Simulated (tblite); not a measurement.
## Run report: C$_{4}$H$_{9}$FSi, saddle-point search

System: C$_{4}$H$_{9}$FSi.
Method: GFN2-xTB saddle search (eigenvector following) and harmonic vibrations, gas phase (tblite 0.8.0).

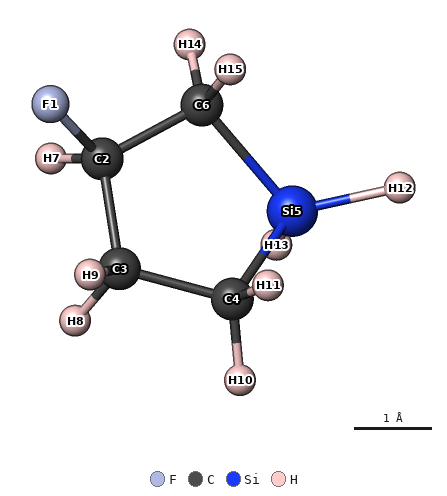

Fig. 1: The structure as given in the input (ball-and-stick view, seen at a tilt; atoms are numbered from 1 in the order of the input).

**The input**
```
{"job": {"xc": "GFN2-xTB", "basis": "xTB", "kind": "saddle"}, "charge": 0, "multiplicity": 1}
F      0.664543    -2.279425     0.681384
C      0.247018    -0.962798     0.827751
C     -1.071267    -0.758697     0.054043
C     -0.975548     0.403121    -0.943249
Si     0.428891     1.511650    -0.297175
C      1.345643    -0.021366     0.349104
H      0.080141    -0.842925     1.905039
H     -1.871001    -0.560583     0.768698
H     -1.314871    -1.692057    -0.456349
H     -1.942322     0.888833    -1.052795
H     -0.703972     0.022415    -1.928759
H      1.156584     2.237356    -1.336735
H      0.011181     2.416631     0.778280
H      2.082203     0.144303     1.131165
H      1.862778    -0.506458    -0.480403
```

The first line tells a small driver script what to run in tblite; the rest is the geometry in Å.

Hardware: 1 CPU thread, shared host.

Run as:
```bash
OMP_NUM_THREADS=1 python <driver script> task.json out
```

**What the program printed**
```
step      E/eV     max force
  0    -533.61498   0.0235
  1    -533.61626   0.0299
  2    -533.61630   0.0033
lowest wavenumbers (cm-1): -82.0 120.5 355.4 366.7 424.0 483.2
```

**Trajectory as extended XYZ (Å, eV, eV/Å), 3 frames, from step=0 to step=2**
```
15
Properties=species:S:1:pos:R:3:forces:R:3 step=0 energy=-533.61498
F     0.6645   -2.2794    0.6814   -0.0010   0.0030  -0.0030
C     0.2470   -0.9628    0.8278    0.0040   0.0040   0.0030
C    -1.0713   -0.7587    0.0540   -0.0020  -0.0020  -0.0030
C    -0.9755    0.4031   -0.9432   -0.0040   0.0050  -0.0020
Si    0.4289    1.5117   -0.2972    0.0000  -0.0050  -0.0050
C     1.3456   -0.0214    0.3491    0.0030   0.0000  -0.0040
H     0.0801   -0.8429    1.9050    0.0010   0.0000  -0.0010
H    -1.8710   -0.5606    0.7687    0.0050   0.0000   0.0030
H    -1.3149   -1.6921   -0.4563   -0.0050   0.0040  -0.0010
H    -1.9423    0.8888   -1.0528    0.0010   0.0040   0.0040
H    -0.7040    0.0224   -1.9288   -0.0140   0.0030  -0.0060
H     1.1566    2.2374   -1.3367    0.0010  -0.0060  -0.0020
H     0.0112    2.4166    0.7783   -0.0040  -0.0130   0.0000
H     2.0822    0.1443    1.1312   -0.0060   0.0060   0.0070
H     1.8628   -0.5065   -0.4804    0.0210  -0.0030   0.0100
15
Properties=species:S:1:pos:R:3:forces:R:3 step=1 energy=-533.61626
F     0.6696   -2.2790    0.6858   -0.0010   0.0010   0.0000
C     0.2471   -0.9635    0.8268    0.0000   0.0000   0.0000
C    -1.0674   -0.7675    0.0437   -0.0090  -0.0010  -0.0040
C    -0.9887    0.4127   -0.9349   -0.0130  -0.0010  -0.0170
Si    0.4377    1.5057   -0.3111   -0.0010  -0.0020  -0.0040
C     1.3489   -0.0199    0.3589    0.0120  -0.0020  -0.0010
H     0.0707   -0.8425    1.9025    0.0000   0.0000  -0.0010
H    -1.8763   -0.5983    0.7560    0.0100  -0.0030  -0.0100
H    -1.2895   -1.6964   -0.4849    0.0030   0.0110   0.0050
H    -1.9534    0.9123   -1.0034    0.0240  -0.0140   0.0020
H    -0.7559    0.0493   -1.9375   -0.0080   0.0100   0.0270
H     1.1677    2.2096   -1.3642   -0.0020  -0.0020   0.0030
H     0.0324    2.4260    0.7561    0.0010  -0.0020  -0.0020
H     2.0650    0.1618    1.1572   -0.0090  -0.0020  -0.0100
H     1.8920   -0.5101   -0.4511   -0.0070   0.0070   0.0120
15
Properties=species:S:1:pos:R:3:forces:R:3 step=2 energy=-533.61630
F     0.6706   -2.2796    0.6786    0.0000   0.0000   0.0000
C     0.2474   -0.9649    0.8256    0.0010   0.0000   0.0000
C    -1.0679   -0.7667    0.0446    0.0010   0.0010   0.0000
C    -0.9888    0.4124   -0.9348    0.0010   0.0000   0.0000
Si    0.4376    1.5055   -0.3122    0.0010   0.0000   0.0000
C     1.3486   -0.0188    0.3608    0.0020  -0.0010  -0.0010
H     0.0718   -0.8488    1.9019    0.0000   0.0000   0.0000
H    -1.8748   -0.5953    0.7578   -0.0020   0.0000   0.0020
H    -1.2927   -1.6950   -0.4828    0.0000  -0.0020  -0.0010
H    -1.9526    0.9116   -1.0036    0.0000   0.0010   0.0010
H    -0.7564    0.0481   -1.9361    0.0000   0.0000  -0.0010
H     1.1682    2.2073   -1.3662    0.0000   0.0000   0.0010
H     0.0322    2.4278    0.7531    0.0000   0.0000   0.0000
H     2.0621    0.1642    1.1606   -0.0020   0.0000  -0.0020
H     1.8946   -0.5080   -0.4474   -0.0010   0.0010   0.0030
```

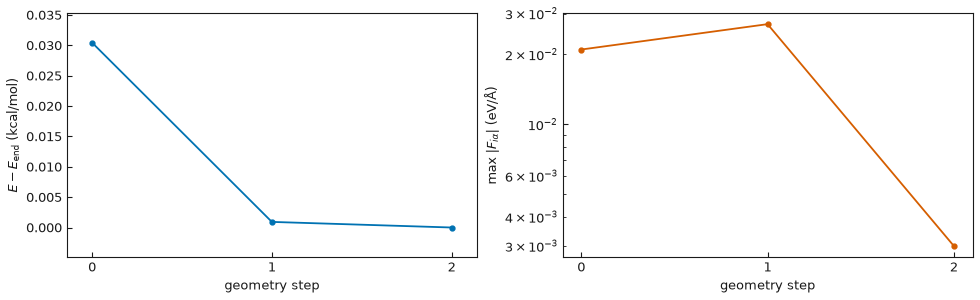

Fig. 2: Progress of the saddle-point search, step by step (steps are counted from 0).

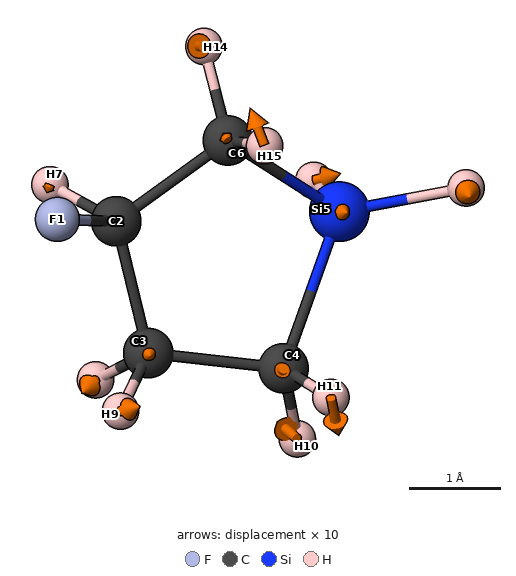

Fig. 3: The starting structure with the displacements as orange arrows, magnified 10 times (ball-and-stick view, seen at a tilt). The two geometries are laid on each other by the best rigid fit. The energy falls by 0.03 kcal/mol in 2 geometry steps. Largest force component: 0.021 eV/Å at the start, 0.003 eV/Å at the end. The atom that moves furthest after the best rigid fit is H11 (0.059 Å). Largest moves by element: H 0.059 Å, Si 0.018 Å, C 0.018 Å, F 0.007 Å. (Atoms are counted from 1 in the order of the input.)

**Key numbers**

- outcome: converged
- total energy: −533.6163 eV
- point group: C1
- wall time: 2.7 s
- peak memory: 0.2 GiB

Hardware: one thread of Intel Xeon Platinum 8259CL. The machine was shared with other jobs.
